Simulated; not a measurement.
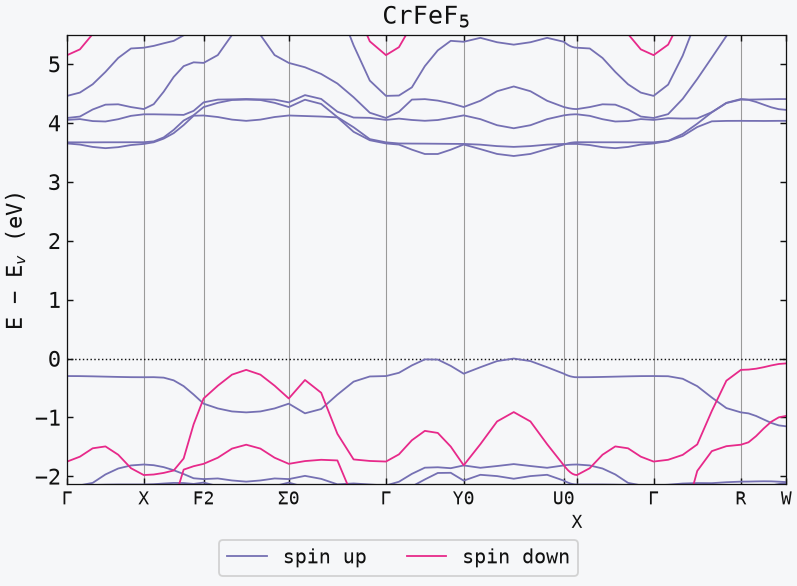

Band structure. Energies are counted from the top of the valence band. The path runs straight from each named point to the next. The path has few k points, so lines between them are rough.

System: CrFeF₅, space group Immm, 7 atoms in the cell.

```yaml
crystal:
  lattice:
    - [0.00000, 0.00000, 3.45098]
    - [3.53962, -2.98199, 1.72549]
    - [3.53962, 2.98199, -1.72549]
  atoms:
    - { symbol: Cr, position: [0.00000, 0.00000, 0.00000] }
    - { symbol: Fe, position: [0.00000, 0.50000, 0.50000] }
    - { symbol: F, position: [0.00000, 0.74000, 0.74000] }
    - { symbol: F, position: [0.00000, 0.26000, 0.26000] }
    - { symbol: F, position: [0.50000, 0.50000, 0.50000] }
    - { symbol: F, position: [0.71000, 0.79000, 0.21000] }
    - { symbol: F, position: [0.29000, 0.21000, 0.79000] }
```

Level of theory: DFT with r2SCAN, PAW plane waves, U = 7.07 eV, J = 0.68 eV on Cr d; U = 5.91 eV, J = 0.47 eV on Fe d, spin-polarised, 6×6×6 k mesh, 500 eV cutoff.

### Metal, semiconductor or insulator, and what is the gap?

A wide-gap semiconductor or insulator. The gap along this path is 3.44 eV and direct: both edges lie between Y0 and U0. The top filled level has spin up and the bottom empty one spin up.

Gaps of Fe, Co and Ni magnets come out somewhat low on these PAW datasets. The structure was built from a prototype or by substitution, so it need not be a known phase. The cell is at 62 GPa in this functional.

Time and hardware: the run behind this (7 atoms in its input) took 2.8 min of wall time on one thread (processor not recorded). The program was a development build.
